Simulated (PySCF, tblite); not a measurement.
# C2H6Si2: bond homolysis, part 2 of 4

tblite 0.8.0 and PySCF 2.14.0. Atoms count from 0. Earlier steps stand in the parts before.

## 9. Geometry optimisation at PBE0-D3(BJ)/def2-SVP

This step treats C2H5Si2 radical, labelled `[SiH2]C#C[SiH3]` (the label fixes atoms and charge, not where charge and spin sit).

The job: settings as JSON, then the geometry in Å.

```
{"job": {"xc": "PBE0", "basis": "def2-SVP", "d3": "d3bj", "grid": 1, "kind": "geom"}, "charge": 0, "multiplicity": 2}
Si     2.373749    -0.105952     0.052194
C      0.593810     0.107594     0.128797
C     -0.624651     0.210754     0.207049
Si    -2.448509     0.390517     0.307980
H      2.984827    -0.712219    -1.112393
H      3.219328     0.512135     1.052445
H     -3.010637    -0.138231    -0.938533
H     -2.797448     1.808244     0.468075
H     -2.964100    -0.366552     1.456384
```

The program printed:

```text
step   0  E = -657.50747962  max force = 0.018323
step   1  E = -657.51180928  max force = 0.009939
step   2  E = -657.50881205  max force = 0.024338
step   3  E = -657.51312324  max force = 0.018267
step   4  E = -657.51330123  max force = 0.009118
step   5  E = -657.51409559  max force = 0.011833
step   6  E = -657.51436657  max force = 0.000866
step   7  E = -657.51436033  max force = 0.001574
step   8  E = -657.51438467  max force = 0.000845
step   9  E = -657.51440033  max force = 0.000464
step  10  E = -657.51440543  max force = 0.000076
optimisation converged
```

Run time: 46 s. Hardware: 1 thread of Arm Neoverse V1, shared host.

Step by step: (the energy doesn't fall at every step)

```csv
step,energy from step 0 (eV),largest force component (eV/Å)
0,0.0000,0.9422
1,-0.1178,0.5111
2,-0.0363,1.2515
3,-0.1536,0.9393
4,-0.1584,0.4689
5,-0.1800,0.6085
6,-0.1874,0.0445
7,-0.1872,0.0809
8,-0.1879,0.0435
9,-0.1883,0.0239
10,-0.1885,0.0039
```

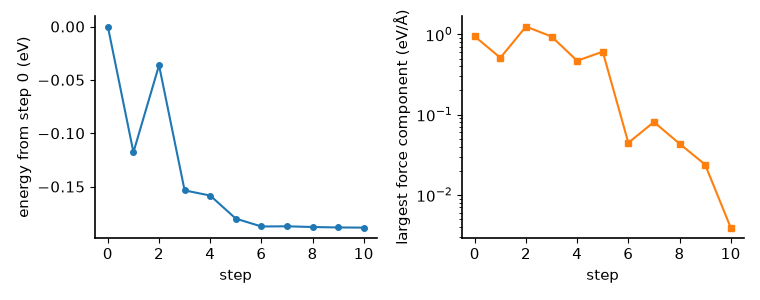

Energy and force, step by step.

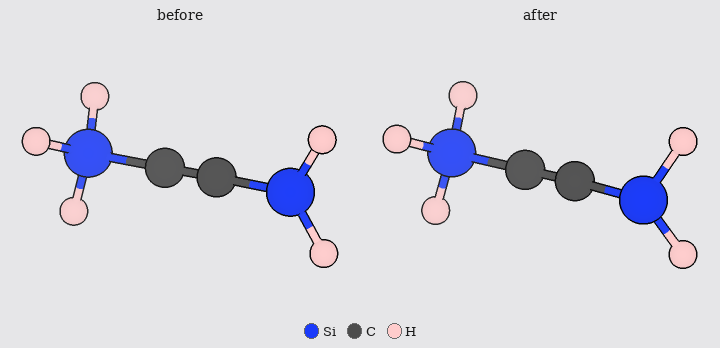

The geometry before (left) and after (right).

Close pairs (by a distance rule), those that changed most:

```
  bond  before (Å)  after (Å)  change (Å)
Si0–H4       1.448      1.491      +0.043
Si0–H5       1.448      1.491      +0.043
Si3–H6       1.466      1.491      +0.025
Si3–H8       1.469      1.492      +0.023
Si3–H7       1.469      1.492      +0.023
Si0–C1       1.794      1.811      +0.017
 C1–C2       1.225      1.230      +0.004
C2–Si3       1.835      1.834      -0.001
```

The final coordinates are the input of the step that follows.

```csv
at the end point,value
point group (found at 0.08 Å tolerance),C1
"rotational constants (GHz, main isotopes)","51.786, 1.299, 1.291"
dipole moment (D),0.06
⟨S²⟩,0.759
```

## 10. Harmonic vibrations (C₂H₅Si₂ radical): PBE0-D3(BJ)/def2-SVP

The job: settings as JSON, then the geometry in Å.

```
{"job": {"xc": "PBE0", "basis": "def2-SVP", "d3": "d3bj", "grid": 2, "kind": "hessian"}, "charge": 0, "multiplicity": 2}
Si     2.374390    -0.425035     0.202862
C      0.609648    -0.017279     0.190974
C     -0.605386     0.166577     0.235178
Si    -2.415842     0.457408     0.287814
H      2.905260    -0.651518    -1.171846
H      3.173802     0.571113     0.971925
H     -3.030331    -0.046713    -0.974118
H     -2.680818     1.918732     0.426400
H     -3.002244    -0.266433     1.453067
```

The program printed:

```text
coarse grid: 8520 points
cycle   1  E = -657.3904399065  dE =  8.212e-02  |g| = 2.384e-01  |ddm| = 2.202e+00
cycle   2  E = -657.3663777592  dE =  2.406e-02  |g| = 3.015e-01  |ddm| = 6.525e-01
cycle   3  E = -657.4279069067  dE = -6.153e-02  |g| = 4.832e-02  |ddm| = 3.882e-01
cycle   4  E = -657.4280331449  dE = -1.262e-04  |g| = 5.222e-02  |ddm| = 8.287e-02
cycle   5  E = -657.4295482856  dE = -1.515e-03  |g| = 5.786e-03  |ddm| = 4.393e-02
cycle   6  E = -657.4295882852  dE = -4.000e-05  |g| = 1.630e-03  |ddm| = 1.253e-02
cycle   7  E = -657.4295949074  dE = -6.622e-06  |g| = 6.251e-04  |ddm| = 5.338e-03
final grid: 73128 points
cycle   8  E = -657.5143960331  dE = -6.549e-06  |g| = 1.831e-03  |ddm| = 1.267e-02
cycle   9  E = -657.5143957153  dE =  3.178e-07  |g| = 2.150e-03  |ddm| = 4.768e-03
cycle  10  E = -657.5143989581  dE = -3.243e-06  |g| = 2.479e-04  |ddm| = 2.599e-03
cycle  11  E = -657.5143992199  dE = -2.617e-07  |g| = 1.827e-04  |ddm| = 9.400e-04
cycle  12  E = -657.5143993176  dE = -9.776e-08  |g| = 2.333e-04  |ddm| = 7.434e-04
cycle  13  E = -657.5143993821  dE = -6.443e-08  |g| = 1.745e-05  |ddm| = 6.461e-04
cycle  14  E = -657.5143993829  dE = -8.422e-10  |g| = 6.138e-06  |ddm| = 9.477e-05
cycle  15  E = -657.5143993829  dE = -4.616e-11  |g| = 1.026e-06  |ddm| = 1.876e-05
converged SCF energy = -657.5143993829

mode    cm-1
  1      -4.9
  2     111.4
  3     114.5
  4     319.6
  5     338.7
  6     427.7
  7     598.3
  8     671.4
  9     675.5
 10     683.5
 11     835.7
 12     904.8
 13     929.4
 14     937.0
 15     939.3
 16    2181.6
 17    2229.4
 18    2245.4
 19    2247.8
 20    2250.4
 21    2254.3
ZPE 130.995  H(298)-E 151.936  G(298)-E 47.386 kJ/mol  S 350.66 J/(mol K)
```

Run time: 2.7 min. Hardware: 1 thread of Arm Neoverse V1, shared host; peak memory 1.5 GiB.

Zero-point energy 131.00 kJ/mol (xTB gave 122.51).

## 11. Single point (C2H5Si2 radical): M06-2X/def2-TZVP

Geometry: PBE0-D3(BJ)/def2-SVP.

The job, as its differences from that of step 10:

```diff
@@ -1,2 +1,2 @@
-{"job": {"xc": "PBE0", "basis": "def2-SVP", "d3": "d3bj", "grid": 2, "kind": "hessian"}, "charge": 0, "multiplicity": 2}
+{"job": {"kind": "sp", "xc": "M06-2X", "basis": "def2-TZVP", "grid": 3}, "charge": 0, "multiplicity": 2}
 Si     2.374390    -0.425035     0.202862
```

The program printed:

```text
coarse grid: 35544 points
cycle   1  E = -658.0246822835  dE =  1.482e-01  |g| = 2.383e-01  |ddm| = 1.928e+00
cycle   2  E = -658.0375871279  dE = -1.290e-02  |g| = 2.039e-01  |ddm| = 8.253e-01
cycle   3  E = -658.0617868146  dE = -2.420e-02  |g| = 3.644e-02  |ddm| = 2.357e-01
cycle   4  E = -658.0627074091  dE = -9.206e-04  |g| = 2.526e-02  |ddm| = 1.193e-01
cycle   5  E = -658.0630377634  dE = -3.304e-04  |g| = 1.132e-02  |ddm| = 3.220e-02
cycle   6  E = -658.0631298180  dE = -9.205e-05  |g| = 2.335e-03  |ddm| = 1.926e-02
cycle   7  E = -658.0631411274  dE = -1.131e-05  |g| = 5.635e-04  |ddm| = 9.690e-03
cycle   8  E = -658.0631419252  dE = -7.978e-07  |g| = 1.506e-04  |ddm| = 2.452e-03
final grid: 115640 points
cycle   9  E = -658.0626615046  dE = -8.971e-06  |g| = 1.240e-03  |ddm| = 1.737e-02
cycle  10  E = -658.0626618872  dE = -3.826e-07  |g| = 5.211e-04  |ddm| = 3.148e-03
cycle  11  E = -658.0626619451  dE = -5.790e-08  |g| = 1.309e-04  |ddm| = 6.506e-04
cycle  12  E = -658.0626619484  dE = -3.299e-09  |g| = 1.357e-04  |ddm| = 2.726e-04
cycle  13  E = -658.0626619587  dE = -1.034e-08  |g| = 1.458e-05  |ddm| = 1.494e-04
cycle  14  E = -658.0626619591  dE = -3.563e-10  |g| = 7.626e-06  |ddm| = 5.041e-05
converged SCF energy = -658.0626619591
```

It took 24 s on 1 thread of Arm Neoverse V1, shared host; peak memory 0.77 GiB.

## 12. Optimising the geometry with GFN2-xTB

This step treats C2H3Si radical, labelled `[C]#C[SiH3]` (the label fixes atoms and charge, not where charge and spin sit).

The job: settings as JSON, then the geometry in Å.

```
{"job": {"kind": "relax", "xc": "GFN2-xTB", "basis": "xTB"}, "charge": 0, "multiplicity": 2}
C      0.622400    -0.102700     0.243800
C     -0.612800     0.108900     0.246500
Si    -2.396200     0.387700     0.300400
H     -3.018300    -0.091600    -0.992300
H     -2.678000     1.853700     0.442200
H     -3.026100    -0.328800     1.446300
```

The program printed:

```text
step      E/eV     max force
  0    -199.76311    6.036
  1    -199.30138   15.165
  2    -199.96609    1.390
  3    -199.97942    0.505
  4    -199.98399    0.370
  5    -199.98604    0.411
  6    -199.98886    0.201
  7    -199.98999    0.128
  8    -199.99121    0.156
  9    -199.99219    0.185
 10    -199.99276    0.092
 11    -199.99287    0.023
 12    -199.99288    0.008
```

Along the way: (the energy doesn't fall at every step)

| step | energy from step 0 (eV) | largest force (eV/Å) |
| --- | --- | --- |
| 0 | 0.0000 | 6.0357 |
| 1 | 0.4617 | 15.1647 |
| 2 | -0.2030 | 1.3895 |
| 3 | -0.2163 | 0.5049 |
| 4 | -0.2209 | 0.3697 |
| 5 | -0.2229 | 0.4111 |
| 6 | -0.2257 | 0.2012 |
| 7 | -0.2269 | 0.1284 |
| 8 | -0.2281 | 0.1555 |
| 9 | -0.2291 | 0.1851 |
| 10 | -0.2296 | 0.0917 |
| 11 | -0.2298 | 0.0226 |
| 12 | -0.2298 | 0.0081 |

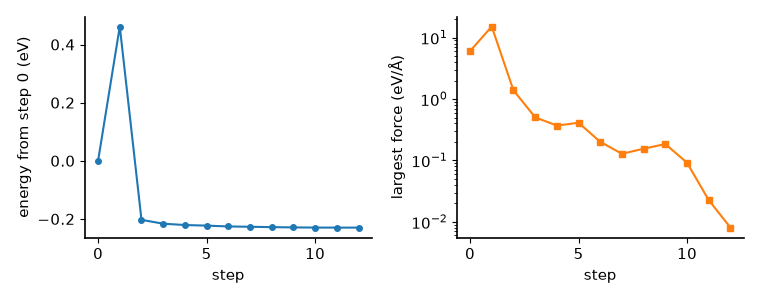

Energy and largest force along the relaxation.

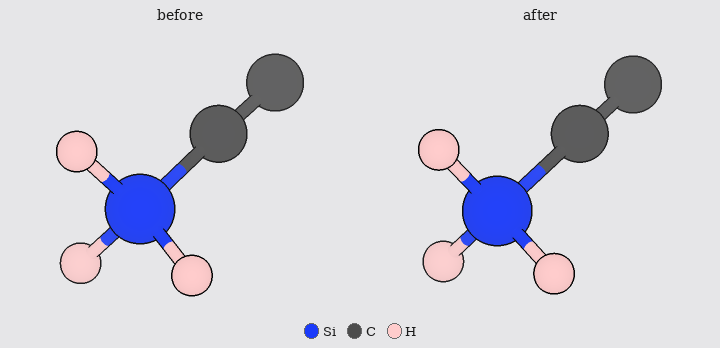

The geometry before (left) and after (right).

Distances of close pairs at the start and the end, largest changes first:

```
  bond  before (Å)  after (Å)  change (Å)
C1–Si2       1.806      1.869      +0.063
 C0–C1       1.253      1.198      -0.055
Si2–H3       1.513      1.464      -0.048
Si2–H4       1.500      1.464      -0.035
Si2–H5       1.491      1.464      -0.027
```

The end geometry stands in the next job.

## 13. Harmonic vibrations with GFN2-xTB

The job: settings as JSON, then the geometry in Å.

```
{"job": {"kind": "ir", "xc": "GFN2-xTB", "basis": "xTB"}, "charge": 0, "multiplicity": 2}
C      0.570033    -0.092399     0.241399
C     -0.612307     0.102586     0.256387
Si    -2.456155     0.403836     0.291501
H     -2.982604    -0.097057    -0.979562
H     -2.643012     1.848410     0.439788
H     -2.984930    -0.338267     1.437428
```

The program printed:

```text
mode    cm-1     km/mol
  1     172.8      0.09
  2     172.9      0.09
  3     477.8     35.03
  4     480.3     35.72
  5     637.6     23.29
  6     766.0    198.12
  7     769.1    200.20
  8     770.8    453.33
  9    2227.2     11.13
 10    2261.7    374.81
 11    2262.2    375.93
 12    2268.6     30.60
ZPE 79.355  H(298)-E 94.769  G(298)-E 11.273 kJ/mol  S 280.04 J/(mol K)
```

The strongest bands and the atoms that carry them (share of the mass-weighted mode):

| cm⁻¹ | km/mol | atoms |
| --- | --- | --- |
| 478 | 35.0 | H5 55 %, H4 27 % |
| 480 | 35.7 | H3 52 %, H4 32 % |
| 766 | 198.1 | H3 54 %, H4 38 % |
| 769 | 200.2 | H5 58 %, H4 24 %, H3 14 % |
| 771 | 453.3 | H5 32 %, H4 31 %, H3 25 %, Si2 12 % |
| 2262 | 374.8 | H5 54 %, H4 36 % |
| 2262 | 375.9 | H3 62 %, H4 30 % |
| 2269 | 30.6 | H5 39 %, H4 30 %, H3 28 % |

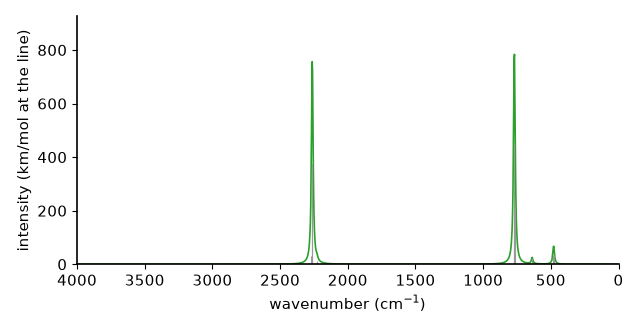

The infrared spectrum from these modes, unscaled. Lines are broadened to a width of 14 cm⁻¹ (Lorentzian).

## 14. Relaxing the molecule at PBE0-D3(BJ)/def2-SVP

This step treats C₂H₃Si radical, labelled `[C]#C[SiH3]` (the label fixes atoms and charge, not where charge and spin sit).

The job, as its differences from that of step 13:

```diff
@@ -1,2 +1,2 @@
-{"job": {"kind": "ir", "xc": "GFN2-xTB", "basis": "xTB"}, "charge": 0, "multiplicity": 2}
+{"job": {"xc": "PBE0", "basis": "def2-SVP", "d3": "d3bj", "grid": 1, "kind": "geom"}, "charge": 0, "multiplicity": 2}
 C      0.570033    -0.092399     0.241399
```

The program printed:

```text
step   0  E = -366.94457454  max force = 0.058731
step   1  E = -366.94718318  max force = 0.002997
step   2  E = -366.94709848  max force = 0.003344
step   3  E = -366.94721574  max force = 0.001013
step   4  E = -366.94721917  max force = 0.001302
step   5  E = -366.94722796  max force = 0.000112
optimisation converged
```

It took 9.2 s on 1 thread of Arm Neoverse V1, shared host.

Along the way: (the energy doesn't fall at every step)

```csv
step,energy from step 0 (eV),largest force component (eV/Å)
0,0.0000,3.0201
1,-0.0710,0.1541
2,-0.0687,0.1720
3,-0.0719,0.0521
4,-0.0720,0.0670
5,-0.0722,0.0058
```

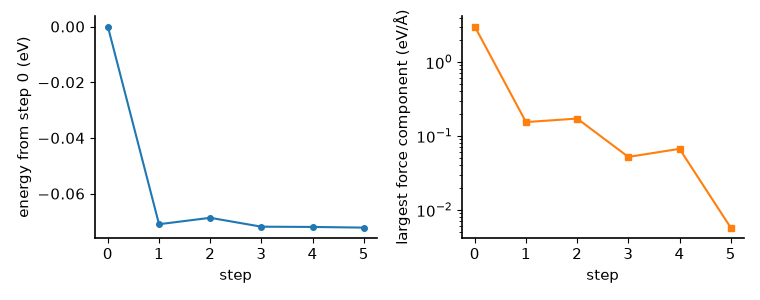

Energy and force, step by step.

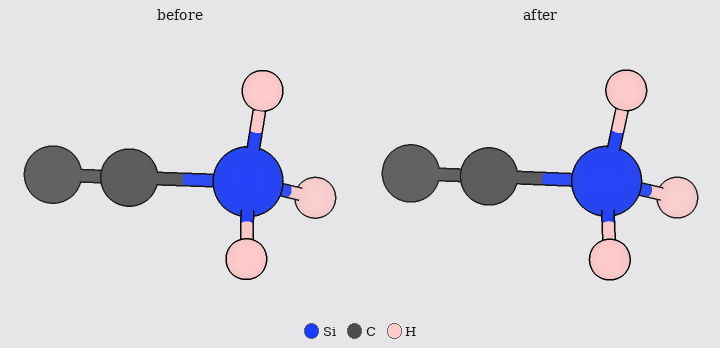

Before and after, at one scale.

Close pairs (by a distance rule), those that changed most:

```
  bond  before (Å)  after (Å)  change (Å)
C1–Si2       1.869      1.838      -0.031
Si2–H5       1.464      1.491      +0.027
Si2–H3       1.464      1.491      +0.027
Si2–H4       1.464      1.491      +0.026
 C0–C1       1.198      1.223      +0.024
```

The end geometry stands in the next job.

| at the end point | value |
| --- | --- |
| point group (found at 0.08 Å tolerance) | C3v |
| rotational constants (GHz, main isotopes) | 84.212, 5.213, 5.213 |
| dipole moment (D) | 0.64 |
| ⟨S²⟩ | 0.793 |

## 15. Harmonic vibrations (C₂H₃Si radical): PBE0-D3(BJ)/def2-SVP

The job: settings as JSON, then the geometry in Å.

```
{"job": {"xc": "PBE0", "basis": "def2-SVP", "d3": "d3bj", "grid": 2, "kind": "hessian"}, "charge": 0, "multiplicity": 2}
C      0.607295    -0.088959     0.269294
C     -0.599828     0.105592     0.278615
Si    -2.414573     0.396113     0.282826
H     -2.990206    -0.101877    -0.998824
H     -2.673661     1.857516     0.420570
H     -3.022114    -0.336764     1.429845
```

The program printed:

```text
coarse grid: 5656 points
cycle   1  E = -366.8648626034  dE =  1.031e-01  |g| = 2.304e-01  |ddm| = 1.799e+00
cycle   2  E = -366.8184969356  dE =  4.637e-02  |g| = 3.800e-01  |ddm| = 6.863e-01
cycle   3  E = -366.8903653366  dE = -7.187e-02  |g| = 1.059e-01  |ddm| = 3.483e-01
cycle   4  E = -366.8971345605  dE = -6.769e-03  |g| = 1.820e-02  |ddm| = 1.113e-01
cycle   5  E = -366.8977144551  dE = -5.799e-04  |g| = 7.447e-03  |ddm| = 4.162e-02
cycle   6  E = -366.8979120011  dE = -1.975e-04  |g| = 4.714e-03  |ddm| = 2.197e-02
cycle   7  E = -366.8980452974  dE = -1.333e-04  |g| = 1.677e-03  |ddm| = 2.999e-02
cycle   8  E = -366.8980572651  dE = -1.197e-05  |g| = 4.916e-04  |ddm| = 9.436e-03
cycle   9  E = -366.8980580295  dE = -7.644e-07  |g| = 9.517e-05  |ddm| = 2.525e-03
final grid: 50464 points
cycle  10  E = -366.9472262386  dE = -4.034e-06  |g| = 1.412e-03  |ddm| = 6.535e-03
cycle  11  E = -366.9472253718  dE =  8.668e-07  |g| = 2.000e-03  |ddm| = 2.980e-03
cycle  12  E = -366.9472273029  dE = -1.931e-06  |g| = 6.425e-04  |ddm| = 1.842e-03
cycle  13  E = -366.9472275571  dE = -2.542e-07  |g| = 7.452e-05  |ddm| = 6.031e-04
cycle  14  E = -366.9472275802  dE = -2.304e-08  |g| = 4.737e-05  |ddm| = 2.758e-04
cycle  15  E = -366.9472275971  dE = -1.696e-08  |g| = 2.513e-05  |ddm| = 3.449e-04
cycle  16  E = -366.9472276029  dE = -5.774e-09  |g| = 1.182e-05  |ddm| = 2.489e-04
cycle  17  E = -366.9472276042  dE = -1.339e-09  |g| = 7.132e-06  |ddm| = 1.181e-04
cycle  18  E = -366.9472276050  dE = -7.336e-10  |g| = 3.523e-06  |ddm| = 1.060e-04
cycle  19  E = -366.9472276052  dE = -1.969e-10  |g| = 5.205e-07  |ddm| = 7.880e-05
cycle  20  E = -366.9472276052  dE = -3.354e-12  |g| = 1.111e-07  |ddm| = 9.310e-06
converged SCF energy = -366.9472276052

mode    cm-1
  1     203.5
  2     203.7
  3     643.4
  4     658.6
  5     658.7
  6     924.7
  7     939.0
  8     939.0
  9    2172.0
 10    2250.9
 11    2256.2
 12    2256.3
ZPE 84.373  H(298)-E 98.625  G(298)-E 17.170 kJ/mol  S 273.20 J/(mol K)
```

It took 38 s on 1 thread of Arm Neoverse V1, shared host; peak memory 0.94 GiB.

Zero-point energy 84.37 kJ/mol (xTB gave 79.36).

## 16. Single point (C2H3Si radical): M06-2X/def2-TZVP

Geometry: PBE0-D3(BJ)/def2-SVP.

The job: settings as JSON, then the geometry in Å.

```
{"job": {"kind": "sp", "xc": "M06-2X", "basis": "def2-TZVP", "grid": 3}, "charge": 0, "multiplicity": 2}
C      0.607295    -0.088959     0.269294
C     -0.599828     0.105592     0.278615
Si    -2.414573     0.396113     0.282826
H     -2.990206    -0.101877    -0.998824
H     -2.673661     1.857516     0.420570
H     -3.022114    -0.336764     1.429845
```

The program printed:

```text
coarse grid: 24192 points
cycle   1  E = -367.2658437912  dE =  1.394e-01  |g| = 2.140e-01  |ddm| = 1.396e+00
cycle   2  E = -367.2743193353  dE = -8.476e-03  |g| = 2.202e-01  |ddm| = 5.011e-01
cycle   3  E = -367.2954801769  dE = -2.116e-02  |g| = 8.915e-02  |ddm| = 1.639e-01
cycle   4  E = -367.3004132076  dE = -4.933e-03  |g| = 2.442e-02  |ddm| = 2.241e-01
cycle   5  E = -367.3012019663  dE = -7.888e-04  |g| = 1.094e-02  |ddm| = 1.511e-01
cycle   6  E = -367.3013774683  dE = -1.755e-04  |g| = 5.681e-03  |ddm| = 5.128e-02
cycle   7  E = -367.3014856193  dE = -1.082e-04  |g| = 3.073e-03  |ddm| = 1.566e-02
cycle   8  E = -367.3015337183  dE = -4.810e-05  |g| = 1.557e-03  |ddm| = 3.896e-02
cycle   9  E = -367.3015386924  dE = -4.974e-06  |g| = 4.780e-04  |ddm| = 2.486e-02
final grid: 76840 points
cycle  10  E = -367.3015742587  dE = -7.233e-06  |g| = 1.227e-03  |ddm| = 9.749e-03
cycle  11  E = -367.3015746289  dE = -3.702e-07  |g| = 9.604e-04  |ddm| = 9.802e-03
cycle  12  E = -367.3015750349  dE = -4.061e-07  |g| = 5.243e-04  |ddm| = 2.679e-03
cycle  13  E = -367.3015752582  dE = -2.233e-07  |g| = 1.886e-04  |ddm| = 1.328e-03
cycle  14  E = -367.3015754390  dE = -1.807e-07  |g| = 1.356e-04  |ddm| = 1.434e-03
cycle  15  E = -367.3015755867  dE = -1.477e-07  |g| = 9.574e-05  |ddm| = 9.678e-04
cycle  16  E = -367.3015757485  dE = -1.618e-07  |g| = 3.253e-05  |ddm| = 1.732e-03
cycle  17  E = -367.3015757594  dE = -1.095e-08  |g| = 1.694e-05  |ddm| = 3.991e-04
cycle  18  E = -367.3015757615  dE = -2.032e-09  |g| = 9.558e-06  |ddm| = 1.652e-04
converged SCF energy = -367.3015757615
```

Wall time 14 s (1 thread of Arm Neoverse V1, shared host).

## 17. Bond homolysis: M06-2X/def2-TZVP

This step combines the energies above: geometries from PBE0-D3(BJ)/def2-SVP, zero-point and thermal terms from PBE0-D3(BJ)/def2-SVP.

The job: settings as JSON, then the geometry in Å.

```
{"job": {"kind": "bd", "cap": 8, "geom": {"xc": "PBE0", "basis": "def2-SVP", "d3": "d3bj", "grid": 1}, "hess": 1, "level": {"xc": "M06-2X", "basis": "def2-TZVP", "grid": 3}}, "charge": 0, "multiplicity": 1}
Si     2.417511    -0.392560     0.218742
C      0.606177    -0.096600     0.249080
C     -0.602081     0.100214     0.269545
Si    -2.413605     0.395293     0.297234
H      2.720184    -1.680301     0.907489
H      2.883646    -0.461077    -1.196312
H      3.113310     0.724812     0.919837
H     -3.015790    -0.106220    -0.971672
H     -2.674808     1.857534     0.430824
H     -3.015113    -0.327093     1.455079
```

Output (the driver's rows laid out field by field):

```text
homolysis bond by bond, M06-2X/def2-TZVP // PBE0-D3(BJ)/def2-SVP

row 1
  atoms                   0 4
  elements                Si H
  length                  1.4914
  fragments               formula C2H5Si2, charge 0, multiplicity 2, smiles [SiH2]C#C[SiH3], kept yes, pieces 1, point_group C1, largest_spin Si 0.928; formula H, charge 0, multiplicity 2, smiles [H], kept yes, pieces 1
  electronic              385.26
  zero_kelvin             359.63
  enthalpy                365.64
  free_energy             325.06

row 2
  atoms                   0 1
  elements                Si C
  length                  1.8356
  fragments               formula H3Si, charge 0, multiplicity 2, smiles [SiH3], kept yes, pieces 1, point_group C3v, largest_spin Si 1.013; formula C2H3Si, charge 0, multiplicity 2, smiles [C]#C[SiH3], kept yes, pieces 1, point_group C3v, largest_spin C 1.174
  electronic              526.17
  zero_kelvin             509.46
  enthalpy                513.02
  free_energy             464.96
```

Wall time 7.2 min (1 thread of Arm Neoverse V1, shared host).

Some single points behind these values are not shown above.

Dissociation energies (kJ/mol, gas phase, 298 K for the thermal columns):

```csv
bond,fragments,electronic,enthalpy,free energy
Si0–H4,[SiH2]C#C[SiH3] + [H],385.3,365.6,325.1
Si0–C1,[SiH3] + [C]#C[SiH3],526.2,513.0,465.0
```

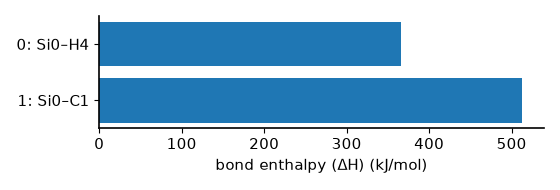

Dissociation energies, as enthalpies.

(Continued in part 3 of 4.)
